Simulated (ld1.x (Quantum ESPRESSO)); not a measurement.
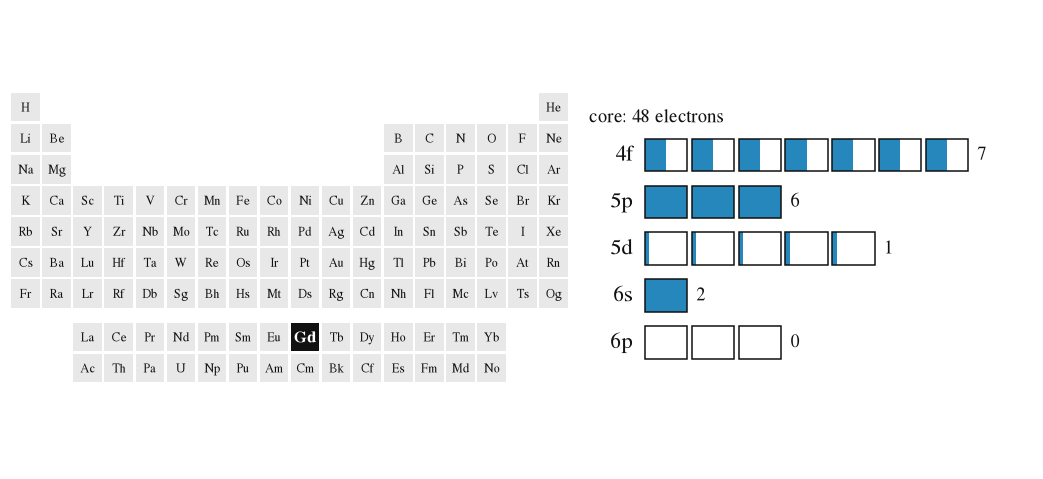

Figure 1. Left, the place of gadolinium in the periodic table; right, the valence shells of the reference configuration: a box for each of the 2l + 1 orbitals, shaded by the share of the shell that is filled, with the electron count at the right.

**Pseudopotential generation for Gd (part 1 of 2)**

Gadolinium (Gd, Z = 64), core [Kr] 4d10 5s2, reference valence 4f7 5p6 5d1 6s2 6p0, valence charge 16. Computed at this level: RRKJ potential, LDA (PZ), non-relativistic, made with ld1.x (Quantum ESPRESSO) 7.5.

### The input
```
 &input
   title='Gd', zed=64., rel=0, dft='PZ', iswitch=3,
   config='[Xe] 4f7 5d1 6s2 6p0',
   nld=4, rlderiv=4.25, eminld=-4.0, emaxld=5.0, deld=0.02
 /
 &inputp
   pseudotype=2, tm=.false., rho0=0.02, lloc=0,
   nlcc=.false.,
   file_pseudopw='Gd.UPF', file_wfcaegen='ae.wfc', file_wfcncgen='nc.wfc', file_beta='beta', file_chi='chi'
 /
4
5P  2  1   6.00   0.00  2.15  2.15  0.0
5D  3  2   1.00   0.00  2.90  2.90  0.0
4F  4  3   7.00   0.00  1.35  1.35  0.0
6S  1  0   2.00   0.00  3.90  3.90  0.0
 &test
   configts(1)='4f7 5p6 5d1 6s2 6p0'
 /
```

### Input of the test run
```
 &input
   title='Gd', zed=64., rel=0, dft='PZ', iswitch=2,
   config='[Xe] 4f7 5d1 6s2 6p0'
 /
 &test
   file_pseudo='Gd.UPF', nconf=10,
   configts(1)='4f7 5p6 5d1 6s2 6p0',
   configts(2)='4f7 5p6 5d1 6s1 6p0',
   configts(3)='4f7 5p6 5d1 6s0 6p0',
   configts(4)='4f7 5p6 5d0 6s0 6p0',
   configts(5)='4f6 5p6 5d0 6s0 6p0',
   configts(6)='4f7 5p6 5d1 6s1.5 6p0',
   configts(7)='4f8 5p6 5d1 6s0 6p0',
   configts(8)='4f8 5p6 5d0 6s1 6p0',
   configts(9)='4f7 5p6 5d1 6s2 6p0', lsdts(9)=1,
   configts(10)='4f7 5p6 5d1 6s1 6p0', lsdts(10)=1
 /
```

Hardware: 1 CPU thread, shared host.

Run as:
```bash
ld1.x < Gd.in > Gd.out
```

### The program's output
```
     Program LD1 v.7.5
     --------------------------- All-electron run ----------------------------

     Gd

     atomic number is 64.00
     dft =PZ   lsd =0 sic =0 latt =0  beta=0.20 tr2=1.0E-14
     Exchange-correlation= PZ
                           (   1   1   0   0   0   0   0)
     mesh =1263 r(mesh) = 101.10069 a.u. xmin = -7.00 dx = 0.01250
     1 Ry =  13.60569312 eV

     n l     nl                  e(Ry)          e(Ha)          e(eV)
     1 0     1S 1( 2.00)     -3457.2521     -1728.6261    -47038.3113
     2 0     2S 1( 2.00)      -550.7272      -275.3636     -7493.0255
     2 1     2P 1( 6.00)      -524.1643      -262.0821     -7131.6185
     3 0     3S 1( 2.00)      -121.5291       -60.7645     -1653.4870
     3 1     3P 1( 6.00)      -109.6741       -54.8371     -1492.1925
     4 0     4S 1( 2.00)       -23.9726       -11.9863      -326.1633
     4 1     4P 1( 6.00)       -19.3393        -9.6696      -263.1245
     3 2     3D 1(10.00)       -87.5095       -43.7547     -1190.6273
     5 0     5S 1( 2.00)        -3.2161        -1.6080       -43.7566
     5 1     5P 1( 6.00)        -1.9568        -0.9784       -26.6233
     4 2     4D 1(10.00)       -11.0632        -5.5316      -150.5222
     4 3     4F 1( 7.00)        -0.9774        -0.4887       -13.2978
     5 2     5D 1( 1.00)        -0.2545        -0.1273        -3.4630
     6 0     6S 1( 2.00)        -0.2878        -0.1439        -3.9151
     6 1     6P 1( 0.00)        -0.1108        -0.0554        -1.5077

     final scf error:  9.6E-15 reached in  34 iterations

     Etot =  -21633.259227 Ry,  -10816.629613 Ha, -294335.486286 eV

     Ekin =   21624.090902 Ry,   10812.045451 Ha,  294210.744874 eV
     Encl =  -51340.332912 Ry,  -25670.166456 Ha, -698520.814440 eV
     Eh   =    8547.414790 Ry,    4273.707395 Ha,  116293.502626 eV
     Exc  =    -464.432006 Ry,    -232.216003 Ha,   -6318.919347 eV

     normalization and overlap integrals

     s(1S/1S) =  1.000000  <r> =   0.0237  <r2> =    0.0008  r(max) =   0.0158
     s(2S/2S) =  1.000000  <r> =   0.1010  <r2> =    0.0120  r(max) =   0.0866
     s(2P/2P) =  1.000000  <r> =   0.0856  <r2> =    0.0089  r(max) =   0.0674
     s(3S/3S) =  1.000000  <r> =   0.2608  <r2> =    0.0775  r(max) =   0.2414
     s(3P/3P) =  1.000000  <r> =   0.2505  <r2> =    0.0725  r(max) =   0.2268
     s(4S/4S) =  1.000000  <r> =   0.5880  <r2> =    0.3899  r(max) =   0.5508
     s(4P/4P) =  1.000000  <r> =   0.6016  <r2> =    0.4114  r(max) =   0.5508
     s(3D/3D) =  1.000000  <r> =   0.2223  <r2> =    0.0579  r(max) =   0.1811
     s(5S/5S) =  1.000000  <r> =   1.4216  <r2> =    2.2739  r(max) =   1.2727
     s(5P/5P) =  1.000000  <r> =   1.6006  <r2> =    2.9121  r(max) =   1.3890
     s(4D/4D) =  1.000000  <r> =   0.6364  <r2> =    0.4695  r(max) =   0.5577
     s(4F/4F) =  1.000000  <r> =   0.8244  <r2> =    0.8791  r(max) =   0.5577
     s(5D/5D) =  1.000000  <r> =   2.6679  <r2> =    8.7029  r(max) =   1.9225
     s(6S/6S) =  1.000000  <r> =   4.1969  <r2> =   19.9893  r(max) =   3.5917
     s(6P/6P) =  1.000000  <r> =   5.5551  <r2> =   35.4031  r(max) =   4.6118

     ------------------------ End of All-electron run ------------------------

     --------------------- Generating NC pseudopotential ---------------------

      Generating local pot.: lloc=0, matching radius rcloc =   3.9000

      Wfc   5P  rcut= 2.151  Estimated cut-off energy=       39.26 Ry
      This function has    0 nodes for 0 < r <    2.151

      Wfc   5D  rcut= 2.904  Estimated cut-off energy=       27.70 Ry
      This function has    0 nodes for 0 < r <    2.904

      Wfc   4F  rcut= 1.338  Estimated cut-off energy=      166.56 Ry
      This function has    0 nodes for 0 < r <    1.338

     ------------------- End of pseudopotential generation -------------------

     --------------------------- All-electron run ----------------------------

     Gd

     atomic number is 64.00
     dft =PZ   lsd =0 sic =0 latt =0  beta=0.20 tr2=1.0E-14
     Exchange-correlation= PZ
                           (   1   1   0   0   0   0   0)
     mesh =1263 r(mesh) = 101.10069 a.u. xmin = -7.00 dx = 0.01250
     1 Ry =  13.60569312 eV

     n l     nl                  e(Ry)          e(Ha)          e(eV)
     1 0     1S 1( 2.00)     -3457.2521     -1728.6261    -47038.3113
     2 0     2S 1( 2.00)      -550.7272      -275.3636     -7493.0255
     2 1     2P 1( 6.00)      -524.1643      -262.0821     -7131.6185
     3 0     3S 1( 2.00)      -121.5291       -60.7645     -1653.4870
     3 1     3P 1( 6.00)      -109.6741       -54.8371     -1492.1925
     4 0     4S 1( 2.00)       -23.9726       -11.9863      -326.1633
     4 1     4P 1( 6.00)       -19.3393        -9.6696      -263.1245
     3 2     3D 1(10.00)       -87.5095       -43.7547     -1190.6273
     5 0     5S 1( 2.00)        -3.2161        -1.6080       -43.7566
     5 1     5P 1( 6.00)        -1.9568        -0.9784       -26.6233
     4 2     4D 1(10.00)       -11.0632        -5.5316      -150.5222
     4 3     4F 1( 7.00)        -0.9774        -0.4887       -13.2978
     5 2     5D 1( 1.00)        -0.2545        -0.1273        -3.4630
     6 0     6S 1( 2.00)        -0.2878        -0.1439        -3.9151
     6 1     6P 1( 0.00)        -0.1108        -0.0554        -1.5077

     final scf error:  9.6E-15 reached in  34 iterations

     Etot =  -21633.259227 Ry,  -10816.629613 Ha, -294335.486286 eV

     Ekin =   21624.090902 Ry,   10812.045451 Ha,  294210.744874 eV
     Encl =  -51340.332912 Ry,  -25670.166456 Ha, -698520.814440 eV
     Eh   =    8547.414790 Ry,    4273.707395 Ha,  116293.502626 eV
     Exc  =    -464.432006 Ry,    -232.216003 Ha,   -6318.919347 eV

     normalization and overlap integrals

     s(1S/1S) =  1.000000  <r> =   0.0237  <r2> =    0.0008  r(max) =   0.0158
     s(2S/2S) =  1.000000  <r> =   0.1010  <r2> =    0.0120  r(max) =   0.0866
     s(2P/2P) =  1.000000  <r> =   0.0856  <r2> =    0.0089  r(max) =   0.0674
     s(3S/3S) =  1.000000  <r> =   0.2608  <r2> =    0.0775  r(max) =   0.2414
     s(3P/3P) =  1.000000  <r> =   0.2505  <r2> =    0.0725  r(max) =   0.2268
     s(4S/4S) =  1.000000  <r> =   0.5880  <r2> =    0.3899  r(max) =   0.5508
     s(4P/4P) =  1.000000  <r> =   0.6016  <r2> =    0.4114  r(max) =   0.5508
     s(3D/3D) =  1.000000  <r> =   0.2223  <r2> =    0.0579  r(max) =   0.1811
     s(5S/5S) =  1.000000  <r> =   1.4216  <r2> =    2.2739  r(max) =   1.2727
     s(5P/5P) =  1.000000  <r> =   1.6006  <r2> =    2.9121  r(max) =   1.3890
     s(4D/4D) =  1.000000  <r> =   0.6364  <r2> =    0.4695  r(max) =   0.5577
     s(4F/4F) =  1.000000  <r> =   0.8244  <r2> =    0.8791  r(max) =   0.5577
     s(5D/5D) =  1.000000  <r> =   2.6679  <r2> =    8.7029  r(max) =   1.9225
     s(6S/6S) =  1.000000  <r> =   4.1969  <r2> =   19.9893  r(max) =   3.5917
     s(6P/6P) =  1.000000  <r> =   5.5551  <r2> =   35.4031  r(max) =   4.6118

     ------------------------ End of All-electron run ------------------------

     Computing logarithmic derivative in   4.25199
     Message from routine compute phi:
     negative determinant

      ld=  -0.187409 f2ae  0.072728 faenor  0.588745
     Computing logarithmic derivative in   4.25199
     Computing the partial wave expansion
       no projector for channel:   0
     R is outside the sphere for l=    1 j= 0.00
     R is outside the sphere for l=    2 j= 0.00
     R is outside the sphere for l=    3 j= 0.00

     ---------------------- Testing the pseudopotential ----------------------

     Gd

     atomic number is 64.00   valence charge is 16.00
     dft =PZ   lsd =0 sic =0 latt =0  beta=0.20 tr2=1.0E-14
     mesh =1263 r(mesh) = 101.10069 xmin = -7.00 dx = 0.01250

     n l     nl             e AE (Ry)        e PS (Ry)    De AE-PS (Ry)
     4 3     4F   1( 7.00)       -0.97737       -0.97737       -0.00000
     2 1     5P   1( 6.00)       -1.95678       -1.95678       -0.00000
     3 2     5D   1( 1.00)       -0.25452       -0.25452       -0.00000
     1 0     6S   1( 2.00)       -0.28775       -0.28775        0.00000
     3 1     6P   1( 0.00)       -0.11082       -0.08351       -0.02731  !

     eps = 2.3E-17  iter =  3

     Etot =  -21633.259227 Ry,  -10816.629613 Ha, -294335.486286 eV
     Etotps =  -166.604645 Ry,     -83.302323 Ha,   -2266.771674 eV

     Ekin =     195.484002 Ry,      97.742001 Ha,    2659.695335 eV
     Encl =    -272.154085 Ry,    -136.077043 Ha,   -3702.844966 eV
     Ehrt =     153.114438 Ry,      76.557219 Ha,    2083.228060 eV
     Ecxc =     -18.954415 Ry,      -9.477207 Ha,    -257.887951 eV
     Epseu=    -224.094585 Ry,    -112.047292 Ha,   -3048.962153 eV

     ---------------------- End of pseudopotential test ----------------------
```

### Output of the test run (extracts)
```
     ---------------------- Testing the pseudopotential ----------------------

     Gd

     atomic number is 64.00   valence charge is 16.00
     dft =PZ   lsd =0 sic =0 latt =0  beta=0.20 tr2=1.0E-14
     mesh =1263 r(mesh) = 101.10069 xmin = -7.00 dx = 0.01250

     n l     nl             e AE (Ry)        e PS (Ry)    De AE-PS (Ry)
     4 3     4F   1( 7.00)       -0.97737       -0.73595       -0.24142  !
     2 1     5P   1( 6.00)       -1.95678       -2.25572        0.29894  !
     3 2     5D   1( 1.00)       -0.25452       -0.38735        0.13283  !
     1 0     6S   1( 2.00)       -0.28775       -0.39837        0.11062  !
     3 1     6P   1( 0.00)       -0.11082       -0.11082        0.00000

     eps = 1.8E-15  iter = 13

     Etot =  -21633.259227 Ry,  -10816.629613 Ha, -294335.486287 eV
     Etotps =   -19.870052 Ry,      -9.935026 Ha,    -270.345831 eV

     Ekin =     -19.870052 Ry,      -9.935026 Ha,    -270.345831 eV
     Encl =       0.000000 Ry,       0.000000 Ha,       0.000000 eV
     Ehrt =       0.000000 Ry,       0.000000 Ha,       0.000000 eV
     Ecxc =       0.000000 Ry,       0.000000 Ha,       0.000000 eV

     ---------------------- End of pseudopotential test ----------------------

     ---------------------- Testing the pseudopotential ----------------------

     Gd

     atomic number is 64.00   valence charge is 16.00
     dft =PZ   lsd =0 sic =0 latt =0  beta=0.20 tr2=1.0E-14
     mesh =1263 r(mesh) = 101.10069 xmin = -7.00 dx = 0.01250

     n l     nl             e AE (Ry)        e PS (Ry)    De AE-PS (Ry)
     4 3     4F   1( 7.00)       -1.43268       -1.42456       -0.00812  !
     2 1     5P   1( 6.00)       -2.40980       -2.40623       -0.00358
     3 2     5D   1( 1.00)       -0.68187       -0.68037       -0.00149
     1 0     6S   1( 1.00)       -0.65456       -0.65449       -0.00007
     3 1     6P   1( 0.00)       -0.43219       -0.38115       -0.05105  !

     eps = 8.6E-15  iter = 27

     Etot =  -21632.791707 Ry,  -10816.395853 Ha, -294329.125356 eV
     Etotps =  -166.137199 Ry,     -83.068599 Ha,   -2260.411743 eV
     dEtot_ae =       0.467520 Ry
     dEtot_ps =    -146.267147 Ry,   Delta E=     146.734666 Ry

     Ekin =     195.558610 Ry,      97.779305 Ha,    2660.710429 eV
     Encl =    -264.933098 Ry,    -132.466549 Ha,   -3604.598426 eV
     Ehrt =     146.227738 Ry,      73.113869 Ha,    1989.529734 eV
     Ecxc =     -18.662452 Ry,      -9.331226 Ha,    -253.915596 eV
     Epseu=    -224.327997 Ry,    -112.163998 Ha,   -3052.137885 eV

     ---------------------- End of pseudopotential test ----------------------

     ---------------------- Testing the pseudopotential ----------------------

     Gd

     atomic number is 64.00   valence charge is 16.00
     dft =PZ   lsd =0 sic =0 latt =0  beta=0.20 tr2=1.0E-14
     mesh =1263 r(mesh) = 101.10069 xmin = -7.00 dx = 0.01250

     n l     nl             e AE (Ry)        e PS (Ry)    De AE-PS (Ry)
     4 3     4F   1( 7.00)       -1.96181       -1.94546       -0.01635  !
     2 1     5P   1( 6.00)       -2.93320       -2.92776       -0.00544  !
     3 2     5D   1( 1.00)       -1.16579       -1.16386       -0.00193
     1 0     6S   1( 0.00)       -1.04140       -1.04371        0.00231
     3 1     6P   1( 0.00)       -0.77026       -0.68797       -0.08230  !

     eps = 4.5E-15  iter = 12

     Etot =  -21631.942209 Ry,  -10815.971105 Ha, -294317.567356 eV
     Etotps =  -165.287103 Ry,     -82.643551 Ha,   -2248.845595 eV
     dEtot_ae =       1.317017 Ry
     dEtot_ps =    -145.417050 Ry,   Delta E=     146.734068 Ry

     Ekin =     195.679556 Ry,      97.839778 Ha,    2662.355989 eV
     Encl =    -256.584924 Ry,    -128.292462 Ha,   -3491.015740 eV
     Ehrt =     138.681767 Ry,      69.340884 Ha,    1886.861568 eV
     Ecxc =     -18.357696 Ry,      -9.178848 Ha,    -249.769182 eV
     Epseu=    -224.705805 Ry,    -112.352903 Ha,   -3057.278230 eV

     ---------------------- End of pseudopotential test ----------------------

     ---------------------- Testing the pseudopotential ----------------------

     Gd

     atomic number is 64.00   valence charge is 16.00
     dft =PZ   lsd =0 sic =0 latt =0  beta=0.20 tr2=1.0E-14
     mesh =1263 r(mesh) = 101.10069 xmin = -7.00 dx = 0.01250

     n l     nl             e AE (Ry)        e PS (Ry)    De AE-PS (Ry)
     4 3     4F   1( 7.00)       -2.80561       -2.80347       -0.00214
     2 1     5P   1( 6.00)       -3.73942       -3.73895       -0.00047
     3 2     5D   1( 0.00)       -1.87684       -1.87050       -0.00634  !
     1 0     6S   1( 0.00)       -1.56460       -1.57105        0.00646  !
     3 1     6P   1( 0.00)       -1.23132       -1.08782       -0.14351  !

     eps = 1.7E-15  iter = 10

     Etot =  -21630.427770 Ry,  -10815.213885 Ha, -294296.962359 eV
     Etotps =  -163.775912 Ry,     -81.887956 Ha,   -2228.284795 eV
     dEtot_ae =       2.831456 Ry
     dEtot_ps =    -143.905860 Ry,   Delta E=     146.737316 Ry

     Ekin =     194.458437 Ry,      97.229219 Ha,    2645.741821 eV
     Encl =    -244.367782 Ry,    -122.183891 Ha,   -3324.793045 eV
     Ehrt =     127.250914 Ry,      63.625457 Ha,    1731.336891 eV
     Ecxc =     -17.670919 Ry,      -8.835459 Ha,    -240.425101 eV
     Epseu=    -223.446563 Ry,    -111.723281 Ha,   -3040.145361 eV

     ---------------------- End of pseudopotential test ----------------------

     ---------------------- Testing the pseudopotential ----------------------

     Gd

     atomic number is 64.00   valence charge is 16.00
     dft =PZ   lsd =0 sic =0 latt =0  beta=0.20 tr2=1.0E-14
     mesh =1263 r(mesh) = 101.10069 xmin = -7.00 dx = 0.01250

     n l     nl             e AE (Ry)        e PS (Ry)    De AE-PS (Ry)
     4 3     4F   1( 6.00)       -4.32747       -4.43026        0.10280  !
     2 1     5P   1( 6.00)       -4.86239       -4.92776        0.06536  !
     3 2     5D   1( 0.00)       -2.82247       -2.81746       -0.00501  !
     1 0     6S   1( 0.00)       -2.23672       -2.27398        0.03726  !
     3 1     6P   1( 0.00)       -1.83937       -1.59946       -0.23991  !

     eps = 1.1E-15  iter =  9

     Etot =  -21626.875170 Ry,  -10813.437585 Ha, -294248.626770 eV
     Etotps =  -160.167487 Ry,     -80.083744 Ha,   -2179.189678 eV
     dEtot_ae =       6.384057 Ry
     dEtot_ps =    -140.297435 Ry,   Delta E=     146.681492 Ry

     Ekin =     173.325676 Ry,      86.662838 Ha,    2358.215956 eV
     Encl =    -226.000041 Ry,    -113.000021 Ha,   -3074.887208 eV
     Ehrt =     109.013918 Ry,      54.506959 Ha,    1483.209910 eV
     Ecxc =     -15.966158 Ry,      -7.983079 Ha,    -217.230646 eV
     Epseu=    -200.540881 Ry,    -100.270441 Ha,   -2728.497690 eV

     ---------------------- End of pseudopotential test ----------------------

     ---------------------- Testing the pseudopotential ----------------------

     Gd

     atomic number is 64.00   valence charge is 16.00
     dft =PZ   lsd =0 sic =0 latt =0  beta=0.20 tr2=1.0E-14
     mesh =1263 r(mesh) = 101.10069 xmin = -7.00 dx = 0.01250

     n l     nl             e AE (Ry)        e PS (Ry)    De AE-PS (Ry)
     4 3     4F   1( 7.00)       -1.19440       -0.95112       -0.24328  !
     2 1     5P   1( 6.00)       -2.17307       -2.46249        0.28942  !
     3 2     5D   1( 1.00)       -0.45950       -0.64912        0.18963  !
     1 0     6S   1( 1.50)       -0.46569       -0.57842        0.11273  !
     3 1     6P   1( 0.00)       -0.26553       -0.26553        0.00000

     eps = 2.6E-15  iter = 25

     Etot =  -21633.071399 Ry,  -10816.535699 Ha, -294332.930761 eV
     Etotps =   -22.949546 Ry,     -11.474773 Ha,    -312.244483 eV
     dEtot_ae =       0.187828 Ry
     dEtot_ps =      -3.079494 Ry,   Delta E=       3.267322 Ry

     Ekin =     -22.949546 Ry,     -11.474773 Ha,    -312.244483 eV
     Encl =       0.000000 Ry,       0.000000 Ha,       0.000000 eV
     Ehrt =       0.000000 Ry,       0.000000 Ha,       0.000000 eV
     Ecxc =       0.000000 Ry,       0.000000 Ha,       0.000000 eV

     ---------------------- End of pseudopotential test ----------------------

     ---------------------- Testing the pseudopotential ----------------------

     Gd

     atomic number is 64.00   valence charge is 16.00
     dft =PZ   lsd =0 sic =0 latt =0  beta=0.20 tr2=1.0E-14
     mesh =1263 r(mesh) = 101.10069 xmin = -7.00 dx = 0.01250

     n l     nl             e AE (Ry)        e PS (Ry)    De AE-PS (Ry)
     4 3     4F   1( 8.00)       -0.77265       -0.47321       -0.29944  !
     2 1     5P   1( 6.00)       -2.02831       -2.26745        0.23914  !
     3 2     5D   1( 1.00)       -0.46173       -0.64106        0.17933  !
     1 0     6S   1( 0.00)       -0.53618       -0.53618        0.00000
     3 1     6P   1( 0.00)       -0.34412       -0.34412        0.00000

     eps = 7.0E-15  iter = 14

     Etot =  -21633.287087 Ry,  -10816.643544 Ha, -294335.865352 eV
     Etotps =   -18.031430 Ry,      -9.015715 Ha,    -245.330107 eV
     dEtot_ae =      -0.027861 Ry
     dEtot_ps =       1.838622 Ry,   Delta E=      -1.866483 Ry

     Ekin =     -18.031430 Ry,      -9.015715 Ha,    -245.330107 eV
     Encl =       0.000000 Ry,       0.000000 Ha,       0.000000 eV
     Ehrt =       0.000000 Ry,       0.000000 Ha,       0.000000 eV
     Ecxc =       0.000000 Ry,       0.000000 Ha,       0.000000 eV
```

(Continued in part 2.) Outcome of the run: generated.

Timing: the calculation behind this took 3.7 s (wall time) on one thread (processor not recorded).
